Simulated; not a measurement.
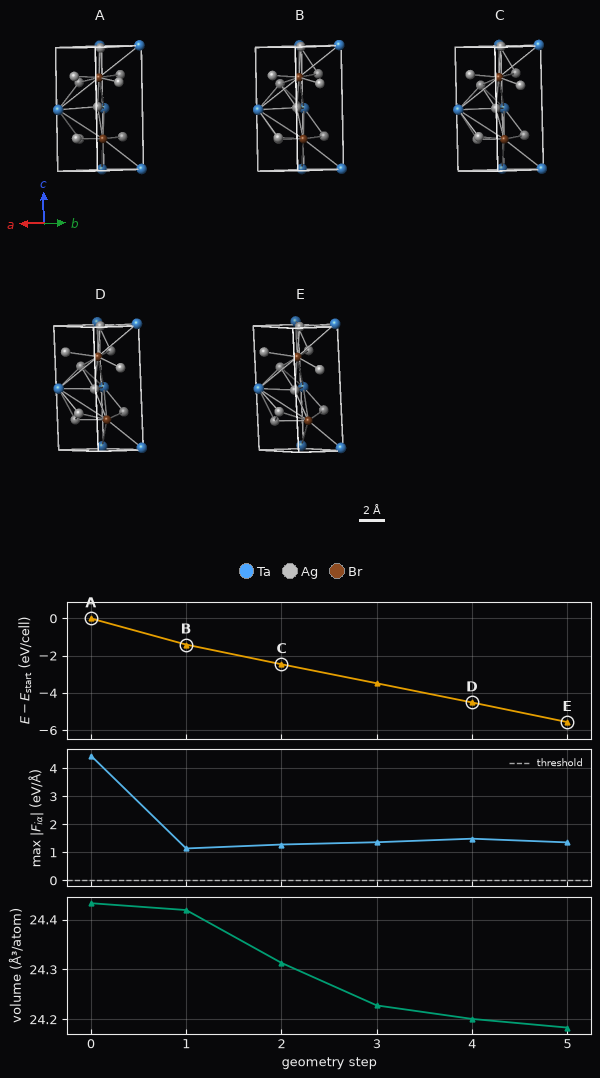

Frames of a relaxation of a crystal of TaAg3Br (a generated structure, set up in P1) (coarse preliminary run), marked on the history of the run. Style: ball-and-stick. Shown: the cell of the calculation, from a free direction.

Theory: DFT PBE, scalar-relativistic, plane waves, PAW. (plane-wave cutoff 420 eV; k-point mesh 4 × 4 × 2; occupations gaussian; smearing width 0.1 eV; no spin polarisation; cell and atoms relaxed; force threshold 0.015 eV/Å; at most 120 steps)

What happens along the run?

The run was cut off at its time limit before the relaxation converged, so the last structure is only a point on the way. An Ag atom moves most relative to the cell: 0.90 Å roughly along [1 −3 1]. By element the largest moves are Ag 0.90 Å, Br 0.55 Å, Ta 0.23 Å. The volume changes by −1.0 %, with a 4.964 → 4.863 Å (−2.0 %), b 4.934 → 4.971 Å (+0.8 %), c 9.988 → 10.028 Å (+0.4 %), α 87.8° → 92.6°, β 88.7° → 88.4°, γ 89.0° → 87.5°. Some distances before and after: Ag–Ag 3.372 → 2.571 Å, Ag–Ta 3.523 → 2.722 Å, Ag–Ag 3.518 → 2.742 Å, Ag–Ag 3.380 → 2.695 Å. New bonds form: Ag–Ag (3.37 → 2.57 Å), Ag–Ta (3.52 → 2.72 Å). Bond angles that change, for instance: Ag–Br–Ag 163.1° → 114.8°, Br–Ag–Br 163.1° → 114.8°, Ag–Br–Ag 173.3° → 132.9°. The space group stays P1 (No. 1). The energy falls by 5.564 eV per cell of the calculation in 5 geometry steps. Largest force component: 4.5 eV/Å at the start, 1.4 eV/Å at the end. The pressure goes from 2.67 to 0.69 GPa. From step 0 to 1: an Ag atom moves most (0.19 Å), energy −1.405 eV per cell of the calculation. From step 1 to 2: an Ag atom moves most (0.20 Å), volume −0.4 %, energy −1.055 eV per cell of the calculation. From step 2 to 4: an Ag atom moves most (0.40 Å), volume −0.5 %, energy −2.051 eV per cell of the calculation. From step 4 to 5: an Ag atom moves most (0.19 Å), energy −1.054 eV per cell of the calculation.

```tsv
step	E − E(0), meV/atom	largest force component, eV/Å	pressure, GPa	volume, Å³/atom
0	0.00	4.4558	2.67	24.433
1	-140.48	1.1423	1.01	24.419
2	-245.94	1.2829	0.94	24.313
3	-348.06	1.3644	1.21	24.228
4	-451.04	1.4910	1.36	24.201
5	-556.43	1.3589	0.69	24.183
```

The PBE cell relaxation behind this (10 atoms in its input) was stopped at its time limit after 5.2 min of wall time on one thread of Intel Xeon Platinum 8488C (Sapphire Rapids). Launch command: `dft run input.yaml --threads 1 --pin off --max-ram 2048MiB --backend cpu --events-out ev --progress --plain --runs-dir out`. The host was shared with other jobs. The program was a development build.
